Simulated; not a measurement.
**Ta: one candidate structure**

Where does Ta go from the start given, trigonal selenium type (P3_121, No. 152)?

Method: DFT r2SCAN, scalar-relativistic, plane waves, PAW.

**1. The system as given**

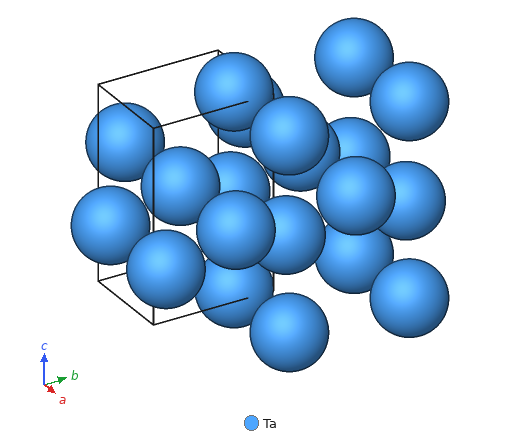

Start, viewed slightly off an axis; tantalum blue. 2×2×1 cells are drawn. Atoms on the faces are drawn again on the opposite ones.

Coordinates:

```
CELL_PARAMETERS angstrom
3.86158 0.00000 0.00000
-1.93079 3.34423 0.00000
0.00000 0.00000 4.38110
ATOMIC_POSITIONS crystal
Ta 0.22540 0.00000 0.33333
Ta 0.00000 0.22540 0.66667
Ta 0.77460 0.77460 0.00000
```

**2. A first look at the start**

Input file input.yaml:

```yaml
crystal:
  lattice:
    - [3.8615843961, 0.0, 0.0]
    - [-1.9307921981, 3.3442301859, 0.0]
    - [0.0, 0.0, 4.3810967634]
  atoms:
    - { symbol: Ta, position: [0.2254, 0.0, 0.3333333333] }
    - { symbol: Ta, position: [0.0, 0.2254, 0.6666666667] }
    - { symbol: Ta, position: [0.7746, 0.7746, 0.0] }
basis:
  ecutwfc: 500
kpoints:
  mp_grid: { grid: [6, 6, 4] }
hamiltonian:
  xc: r2scan
scf:
  occupations: { method: gaussian, width: 0.1 }
  lower_state_search: "off"
output:
  forces: true
  stress: true
  eigenvalues: true
```

Log, cut to the lines that bear on the results:

```text
[...]
SCF converged after 7 iterations
Free energy (F): -29822.723262 eV
[...]
E sigma→0 (E₀):  -29822.716718 eV
Entropy (-TS):   -0.013088 eV (-4.363 meV/atom)
Fermi energy:    17.823550 eV
[...]
--- Forces (eV/Å), atoms counted from 1 ---
  atom   1  Ta    11.39197405     0.00000000     0.00000000
  atom   2  Ta    -5.69598702     9.86573892    -0.00000000
  atom   3  Ta    -5.69598702    -9.86573892    -0.00000000
[...]
--- Stress (GPa, compression-positive) ---
       35.921694       0.000000       0.000000
        0.000000      35.921694      -0.000000
        0.000000       0.000000      68.780240
  P = ⅓ Tr σ = 46.8745 GPa (468.745 kbar)
--- Band table (eV; the first three rows and the last of 24) ---
  k-point 0: bands = ["-52.1373", "-50.9948", "-50.9948", "-20.0350", "-20.0350", "-19.0741", "-17.4653", "-17.4653", "-17.1325", "-15.6290", "-15.6290", "-15.1262", "10.0164", "13.3668", "13.3668", "14.4527", "14.8668", "14.8668", "17.0368", "18.4427", "18.4427", "20.7194", "20.7194", "20.8537"]
[...]
```

Run time: 7.5 s. Hardware: 1 thread of an Arm CPU, shared host; peak memory 0.44 GiB.

Read-out: pressure 46.9 GPa, largest force 11.39 eV/Å, gap on this mesh none (metal). With stress or forces this large, a rough relaxation on a coarse mesh goes ahead of the careful one.

(Continued in part 2 of 4.)
